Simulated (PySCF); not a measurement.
```xyz
5
charge 0, multiplicity 1
Li   -1.1956    1.3058    2.2607
O    -0.3920    0.5451    1.0682
Al    0.4212   -0.2198   -0.1392
F     2.0626   -0.1634   -0.3279
F    -0.3050   -1.1359   -1.3086
```

What structure does this define?

The molecule is AlLiOF2. The point group is C2v. All atoms lie on one plane. Coordination: 1 O linear; 1 Al trigonal planar.

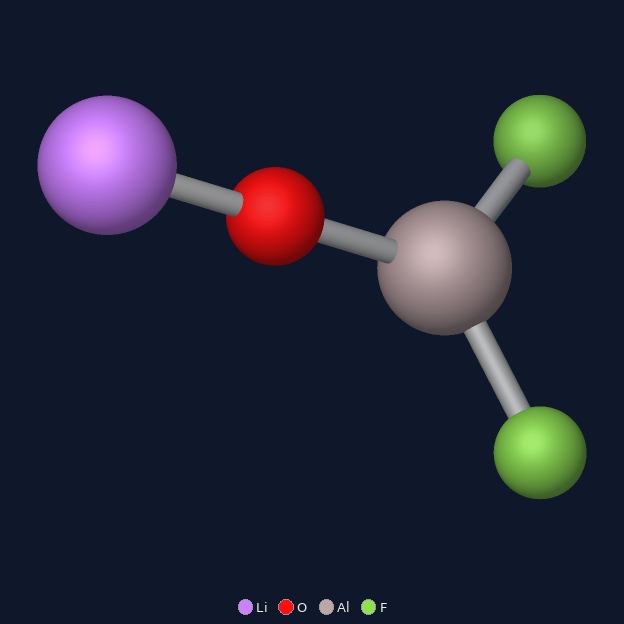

The picture comes from a calculation with PySCF.

The PBE-D4/def2-TZVPP run behind this (5 atoms in its input) needed 7.8 s of wall time on 2 threads of AMD EPYC 7B13. The host was shared with other jobs, which can slow a run.
